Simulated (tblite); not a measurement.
**C3H6Cl2F2Ga2: geometry relaxation (part 1 of 3)**

The run: geometry relaxation of C3H6Cl2F2Ga2. Method and program: GFN2-xTB geometry optimisation, gas phase (tblite 0.8.0).

It belongs to a series of runs on one base structure; here: H on Ga replaced by isopropenyl.

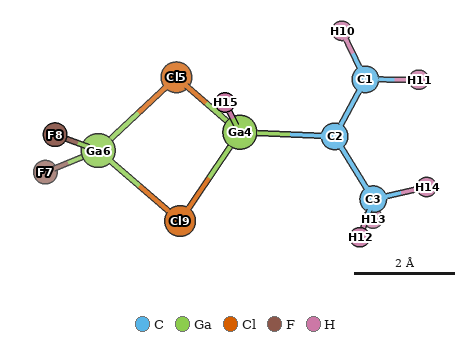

**Figure 1.** The starting structure (ball-and-stick view, seen on its broad side; atoms are numbered from 1 in the order of the input). Sticks mark near contacts. Bond lengths as drawn: Cl–Ga 2.20 to 2.23 Å, C–C 1.33 to 1.48 Å, C–Ga 1.97 Å, C–H 1.08 to 1.12 Å, F–Ga 1.78 to 1.80 Å and Ga–H 1.61 Å.

## The input
```
{"job": {"kind": "relax", "xc": "GFN2-xTB", "basis": "xTB"}, "charge": 0, "multiplicity": 1}
C     -1.706200     0.884700     1.479600
C     -1.299300     0.087800     0.496700
C     -2.123000    -1.101600     0.171900
Ga     0.390100     0.536200    -0.402800
Cl     2.113400     0.820100     0.981600
Ga     3.336000    -0.072200    -0.627600
F      4.689000    -1.071200    -0.037000
F      3.761400     1.048300    -1.974500
Cl     1.526500    -1.191900    -1.197400
H     -1.177800     1.772400     1.803700
H     -2.656000     0.668000     2.005100
H     -2.141700    -1.358100    -0.897900
H     -1.861900    -1.965300     0.819600
H     -3.178500    -0.864500     0.443900
H      0.323500     1.815300    -1.376500
```

The first line tells a small driver script what to run in tblite; the rest is the geometry in Å.

Machine: 1 CPU thread, shared host.

Launch command:
```bash
OMP_NUM_THREADS=1 python <driver script> task.json out
```

## Output
```
step      E/eV     max force
  0    -834.54110    1.711
  1    -834.64916    0.787
  2    -834.72981    0.724
  3    -834.76277    0.501
  4    -834.78529    0.455
  5    -834.80284    0.413
  6    -834.82289    0.422
  7    -834.83921    0.406
  8    -834.85160    0.245
  9    -834.86168    0.300
 10    -834.87177    0.262
 11    -834.88000    0.217
 12    -834.88480    0.193
 13    -834.88842    0.193
 14    -834.89199    0.158
 15    -834.89540    0.183
 16    -834.89830    0.152
 17    -834.90024    0.116
 18    -834.90191    0.124
 19    -834.90432    0.192
 20    -834.90777    0.266
 21    -834.91226    0.258
 22    -834.91777    0.182
 23    -834.92445    0.197
 24    -834.93184    0.275
 25    -834.93832    0.272
 26    -834.94238    0.156
 27    -834.94471    0.149
 28    -834.94694    0.143
 29    -834.94998    0.234
 30    -834.95415    0.254
 31    -834.95952    0.250
 32    -834.96615    0.258
 33    -834.97369    0.268
 34    -834.98056    0.278
 35    -834.98544    0.268
 36    -834.99135    0.170
 37    -834.99645    0.178
 38    -835.00209    0.193
 39    -835.00642    0.176
 40    -835.00892    0.138
 41    -835.01089    0.113
 42    -835.01262    0.130
 43    -835.01492    0.132
 44    -835.01798    0.153
 45    -835.02172    0.170
 46    -835.02549    0.149
 47    -835.02838    0.159
 48    -835.03019    0.104
 49    -835.03160    0.094
 50    -835.03302    0.117
 51    -835.03497    0.187
 52    -835.03766    0.191
 53    -835.04291    0.139
 54    -835.04535    0.143
 55    -835.04946    0.146
 56    -835.05226    0.166
 57    -835.05434    0.112
 58    -835.05580    0.124
 59    -835.05707    0.105
 60    -835.05957    0.113
 61    -835.06154    0.127
 62    -835.06495    0.130
 63    -835.06733    0.098
 64    -835.06881    0.083
 65    -835.06972    0.079
 66    -835.07069    0.079
 67    -835.07163    0.079
 68    -835.07244    0.094
 69    -835.07318    0.090
 70    -835.07399    0.093
 71    -835.07478    0.077
 72    -835.07530    0.067
 73    -835.07557    0.038
 74    -835.07579    0.036
 75    -835.07608    0.036
 76    -835.07633    0.044
 77    -835.07652    0.032
 78    -835.07667    0.034
 79    -835.07682    0.029
 80    -835.07699    0.034
 81    -835.07715    0.033
 82    -835.07726    0.022
 83    -835.07737    0.026
 84    -835.07748    0.026
 85    -835.07762    0.042
 86    -835.07775    0.035
 87    -835.07782    0.020
 88    -835.07786    0.012
 89    -835.07788    0.012
 90    -835.07790    0.013
 91    -835.07794    0.018
 92    -835.07797    0.018
 93    -835.07801    0.017
 94    -835.07806    0.016
 95    -835.07812    0.023
 96    -835.07822    0.029
 97    -835.07837    0.036
 98    -835.07852    0.031
 99    -835.07861    0.021
100    -835.07868    0.019
101    -835.07874    0.018
102    -835.07880    0.020
103    -835.07883    0.018
104    -835.07886    0.013
105    -835.07891    0.018
106    -835.07900    0.032
107    -835.07919    0.048
108    -835.07955    0.056
109    -835.08007    0.059
110    -835.08048    0.043
111    -835.08072    0.031
112    -835.08088    0.042
113    -835.08109    0.036
114    -835.08139    0.047
115    -835.08182    0.045
116    -835.08233    0.053
117    -835.08290    0.093
118    -835.08367    0.122
119    -835.08396    0.152
120    -835.08587    0.117
121    -835.08708    0.053
122    -835.08808    0.120
123    -835.08919    0.080
124    -835.08999    0.082
125    -835.09277    0.117
126    -835.09483    0.157
127    -835.09838    0.159
128    -835.10200    0.150
129    -835.10371    0.117
130    -835.10578    0.126
131    -835.10753    0.183
132    -835.10816    0.439
133    -835.11297    0.161
134    -835.11635    0.235
135    -835.12031    0.207
136    -835.12499    0.192
137    -835.12815    0.165
138    -835.13075    0.082
139    -835.13243    0.086
140    -835.13402    0.105
141    -835.13560    0.107
142    -835.13788    0.179
143    -835.14030    0.124
144    -835.14357    0.121
145    -835.14688    0.097
146    -835.14894    0.119
147    -835.15015    0.156
148    -835.15113    0.060
149    -835.15185    0.058
150    -835.15262    0.043
151    -835.15288    0.053
152    -835.15310    0.043
153    -835.15329    0.031
154    -835.15355    0.029
155    -835.15385    0.043
156    -835.15424    0.051
157    -835.15472    0.057
158    -835.15523    0.061
159    -835.15564    0.051
160    -835.15586    0.024
161    -835.15594    0.017
162    -835.15599    0.017
163    -835.15604    0.018
164    -835.15611    0.023
165    -835.15619    0.024
166    -835.15627    0.021
167    -835.15637    0.022
168    -835.15645    0.019
169    -835.15652    0.015
170    -835.15660    0.018
171    -835.15667    0.018
172    -835.15673    0.018
173    -835.15677    0.018
174    -835.15681    0.019
175    -835.15686    0.023
176    -835.15692    0.025
177    -835.15699    0.023
178    -835.15706    0.024
179    -835.15713    0.020
180    -835.15720    0.023
181    -835.15729    0.025
182    -835.15740    0.021
183    -835.15755    0.032
184    -835.15778    0.046
185    -835.15805    0.065
186    -835.15830    0.035
187    -835.15840    0.057
188    -835.15854    0.024
189    -835.15860    0.017
190    -835.15865    0.015
191    -835.15867    0.011
192    -835.15868    0.010
```

## Trajectory as extended XYZ (Å, eV, eV/Å), 32 of the 193 frames kept, from step=0 to step=192
```
15
Properties=species:S:1:pos:R:3:forces:R:3 step=0 energy=-834.54110
C    -1.7062    0.8847    1.4796   -0.8110   0.0320   0.5330
C    -1.2993    0.0878    0.4967    0.1970  -0.0070   0.4390
C    -2.1230   -1.1016    0.1719   -1.5650  -0.6280   0.2910
Ga    0.3901    0.5362   -0.4028   -0.5850   0.7550  -0.4970
Cl    2.1134    0.8201    0.9816    0.4620   0.5380   0.6370
Ga    3.3360   -0.0722   -0.6276    0.7450   0.1990  -0.3920
F     4.6890   -1.0712   -0.0370   -0.3670   0.2140  -0.0890
F     3.7614    1.0483   -1.9745   -0.0230  -0.3970   0.4820
Cl    1.5265   -1.1919   -1.1974   -0.0410  -0.7060  -0.6970
H    -1.1778    1.7724    1.8037    0.1140  -0.0380  -0.0730
H    -2.6560    0.6680    2.0051    0.5750   0.2780  -0.2560
H    -2.1417   -1.3581   -0.8979    0.3880  -0.0850   0.3660
H    -1.8619   -1.9653    0.8196    0.1490   0.3340  -0.6620
H    -3.1785   -0.8645    0.4439    0.4760  -0.2290  -0.1830
H     0.3235    1.8153   -1.3765    0.2860  -0.2590   0.1000
15
Properties=species:S:1:pos:R:3:forces:R:3 step=6 energy=-834.82289
C    -1.7326    0.8960    1.5033   -0.1680   0.0270   0.1940
C    -1.3235    0.0598    0.5526   -0.1070   0.1420   0.0730
C    -2.1799   -1.1129    0.1914   -0.2270  -0.3040   0.0180
Ga    0.3264    0.5803   -0.4323    0.1990  -0.1200   0.0210
Cl    2.1859    0.8992    1.0248   -0.0290   0.0730  -0.2200
Ga    3.3536   -0.0646   -0.6376   -0.2080  -0.0220   0.0570
F     4.6562   -1.0565   -0.0394   -0.0150  -0.0390   0.0360
F     3.7826    1.0179   -1.9364    0.1020  -0.0080   0.0090
Cl    1.5311   -1.2465   -1.2995   -0.0100   0.2400  -0.0610
H    -1.1585    1.7671    1.7986    0.0120  -0.0430   0.0080
H    -2.6651    0.7119    2.0307    0.1210   0.1780  -0.0030
H    -2.0923   -1.3710   -0.8677   -0.0330   0.1240   0.0090
H    -1.8422   -1.9850    0.7580   -0.1170   0.0090   0.0020
H    -3.2308   -0.9000    0.4394    0.3400  -0.2290  -0.1020
H     0.3847    1.8122   -1.3974    0.1410  -0.0280  -0.0420
15
Properties=species:S:1:pos:R:3:forces:R:3 step=12 energy=-834.88480
C    -1.7542    0.9055    1.5368    0.0140  -0.0010  -0.0370
C    -1.3643    0.0580    0.5866    0.1390  -0.0160  -0.0120
C    -2.1823   -1.1452    0.1975   -0.0160   0.0480   0.0050
Ga    0.3276    0.5635   -0.4243   -0.1630   0.0160   0.1030
Cl    2.2020    0.9763    0.9723   -0.0800   0.0270  -0.0360
Ga    3.3204   -0.0687   -0.6349   -0.0290  -0.0130   0.0240
F     4.6159   -1.0601   -0.0278   -0.0220  -0.0850   0.0630
F     3.8351    0.9923   -1.9072    0.1290   0.0660  -0.1010
Cl    1.5213   -1.1881   -1.3823   -0.0380   0.0470  -0.0280
H    -1.1435    1.7600    1.8055   -0.0050   0.0170   0.0010
H    -2.6820    0.7904    2.0814    0.0090  -0.0400  -0.0020
H    -2.0784   -1.3433   -0.8709    0.0400  -0.0350  -0.0250
H    -1.8559   -2.0284    0.7482    0.1170   0.0200  -0.0340
H    -3.2341   -0.9901    0.4230   -0.0830   0.0360   0.0450
H     0.4682    1.7860   -1.4156   -0.0120  -0.0860   0.0350
15
Properties=species:S:1:pos:R:3:forces:R:3 step=19 energy=-834.90432
C    -1.7557    0.9090    1.5451   -0.0060  -0.0250  -0.0150
C    -1.3705    0.0513    0.6032    0.1580   0.0630  -0.0880
C    -2.1814   -1.1491    0.2003    0.0800   0.0550   0.0170
Ga    0.3033    0.5647   -0.4005   -0.0210   0.0100  -0.0290
Cl    2.1717    1.0110    0.9407    0.0510  -0.0070   0.0190
Ga    3.3151   -0.0606   -0.6497    0.0430  -0.0010  -0.0090
F     4.5703   -1.0946    0.0042   -0.1280   0.0140   0.0070
F     3.9088    0.9892   -1.9147    0.0570  -0.0370   0.0330
Cl    1.4996   -1.1427   -1.4177    0.0300  -0.0270  -0.0170
H    -1.1407    1.7632    1.8078   -0.0210  -0.0090   0.0100
H    -2.6810    0.7938    2.0883   -0.0750  -0.0060   0.0650
H    -2.0679   -1.3380   -0.8690   -0.0270   0.0220  -0.0530
H    -1.8183   -2.0289    0.7294    0.0170  -0.0640   0.0510
H    -3.2328   -1.0074    0.4340   -0.0670  -0.0320   0.0450
H     0.4749    1.7470   -1.4130   -0.0900   0.0430  -0.0370
15
Properties=species:S:1:pos:R:3:forces:R:3 step=25 energy=-834.93832
C    -1.7708    0.8999    1.5670    0.0600   0.0360  -0.0330
C    -1.3504    0.0719    0.6119   -0.1840  -0.1620   0.1170
C    -2.1395   -1.1487    0.2175   -0.0380  -0.0730  -0.0550
Ga    0.2969    0.5878   -0.4166    0.0010   0.0540  -0.0500
Cl    2.1710    1.0666    0.8920    0.0070   0.0340  -0.0930
Ga    3.3080   -0.0235   -0.6983   -0.0420   0.0070   0.0120
F     4.3349   -1.1819    0.1018    0.0560  -0.0610   0.0240
F     4.1522    0.9401   -1.8955   -0.0590  -0.0690   0.0910
Cl    1.4938   -1.0768   -1.5028    0.0260   0.0300  -0.0030
H    -1.1686    1.7619    1.8284   -0.0610   0.0690   0.0920
H    -2.6988    0.7625    2.1135    0.1420  -0.0210  -0.0880
H    -2.0786   -1.2989   -0.8653   -0.0120   0.0070   0.0280
H    -1.7176   -2.0356    0.7001   -0.0200   0.0780  -0.0350
H    -3.1898   -1.0600    0.5049    0.1390  -0.0160   0.0240
H     0.3529    1.7426   -1.4701   -0.0150   0.0870  -0.0330
15
Properties=species:S:1:pos:R:3:forces:R:3 step=31 energy=-834.95952
C    -1.7593    0.9028    1.5778   -0.0790  -0.0600   0.0220
C    -1.3455    0.0622    0.6308    0.1160   0.1230  -0.0590
C    -2.1176   -1.1668    0.2245    0.0310   0.0740   0.0670
Ga    0.2705    0.6222   -0.4466   -0.0070   0.1110  -0.1300
Cl    2.1679    1.1430    0.8078   -0.0300   0.0750  -0.0200
Ga    3.3021   -0.0310   -0.7020    0.0010  -0.1820   0.1720
F     4.2103   -1.2550    0.1638    0.0140   0.0190  -0.0330
F     4.2692    0.8711   -1.8306    0.0190   0.0290  -0.0360
Cl    1.4954   -1.0120   -1.5702   -0.0480   0.0140  -0.0170
H    -1.1994    1.7879    1.8714    0.0170  -0.1480  -0.1310
H    -2.6827    0.7377    2.1161   -0.0320  -0.0220   0.0530
H    -2.0916   -1.2748   -0.8668   -0.0350  -0.0090   0.1270
H    -1.6514   -2.0511    0.6676   -0.0070   0.0360  -0.0720
H    -3.1527   -1.1145    0.5651    0.0670  -0.0200  -0.0260
H     0.2805    1.7863   -1.5201   -0.0280  -0.0410   0.0830
15
Properties=species:S:1:pos:R:3:forces:R:3 step=37 energy=-834.99645
C    -1.7525    0.8843    1.5925   -0.0300  -0.0080  -0.0190
C    -1.3094    0.0821    0.6274    0.0290   0.0180  -0.0890
C    -2.0585   -1.1684    0.2502    0.0030  -0.0120  -0.0670
Ga    0.2271    0.7125   -0.5383   -0.0630  -0.0300   0.0930
Cl    2.1426    1.2861    0.6535    0.0390   0.0280   0.0120
Ga    3.3024   -0.0972   -0.6539   -0.0520   0.0640   0.0010
F     4.0485   -1.3825    0.2550    0.0400  -0.0390   0.0250
F     4.4156    0.7478   -1.7089   -0.0510  -0.0580   0.0490
Cl    1.4774   -0.9009   -1.6601   -0.0450   0.0030  -0.0110
H    -1.2376    1.7890    1.8916    0.0580  -0.0190  -0.0830
H    -2.6630    0.6584    2.1287   -0.0140  -0.0170   0.1190
H    -2.1323   -1.2441   -0.8340   -0.0010   0.0270  -0.1760
H    -1.5356   -2.0581    0.5971    0.1370  -0.0140   0.0800
H    -3.0620   -1.1794    0.6668   -0.0510   0.0320   0.1000
H     0.1329    1.8782   -1.5795    0.0010   0.0250  -0.0330
15
Properties=species:S:1:pos:R:3:forces:R:3 step=43 energy=-835.01492
C    -1.7533    0.8692    1.5921    0.0590   0.0300   0.0020
C    -1.3109    0.0943    0.6041   -0.1170  -0.0460   0.0120
C    -2.0324   -1.1769    0.2407    0.0460   0.0140   0.0060
Ga    0.1934    0.7612   -0.5639    0.0550   0.0110  -0.0180
Cl    2.1421    1.3654    0.5814   -0.0230   0.0020   0.0480
Ga    3.2745   -0.1294   -0.6099   -0.0200   0.0550  -0.0710
F     3.9903   -1.4390    0.2926   -0.0210  -0.0110   0.0230
F     4.4529    0.6664   -1.6318   -0.0460  -0.0490   0.0370
Cl    1.4512   -0.8430   -1.6963   -0.0270  -0.0020   0.0410
H    -1.2375    1.7806    1.8661   -0.0030   0.0450   0.0110
H    -2.6345    0.6188    2.1708    0.0760   0.0040  -0.0010
H    -2.1563   -1.2323   -0.8468   -0.0140  -0.0550   0.1010
H    -1.4467   -2.0417    0.5688   -0.0400   0.0660  -0.0910
H    -3.0085   -1.2090    0.7277    0.0630  -0.0840  -0.0800
H     0.0712    1.9233   -1.6071    0.0120   0.0200  -0.0220
```

Time and hardware: the GFN2-xTB geometry optimisation behind this (15 atoms in its input) took 3.7 s on one thread of Arm Neoverse N1, with a peak memory of 0.18 GiB. The machine was shared with other jobs.
